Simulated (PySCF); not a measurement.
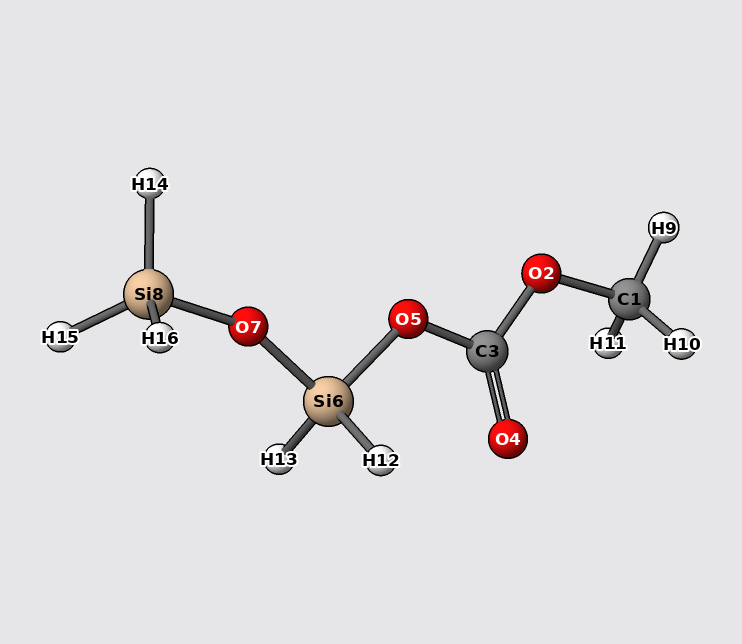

The questions are on isotropic NMR shieldings of the C atoms. The geometry was computed by an optimisation with GFN2-xTB. No frequency run is at hand to confirm it as a minimum. Method: GIAO PBE0/pcSseg-1 NMR shielding, non-relativistic, gas phase (PySCF 2.14.0).

List the isotropic NMR shieldings of the C atoms.

```json
{"atom": "C1", "σ (ppm)": "130.6"}
{"atom": "C3", "σ (ppm)": "26.8"}
```

The geometry is semi-empirical. Around Si such bond lengths and angles can be off by a tenth of an ångström or more and by several degrees, and values that hang on the shape move with them.

Cost: the PBE0/pcSseg-1 NMR shielding run behind this (16 atoms in its input) needed 67 s of wall time on one thread of Arm Neoverse N1, with a peak memory of 0.98 GiB. The host was shared with other jobs, which can slow a run.
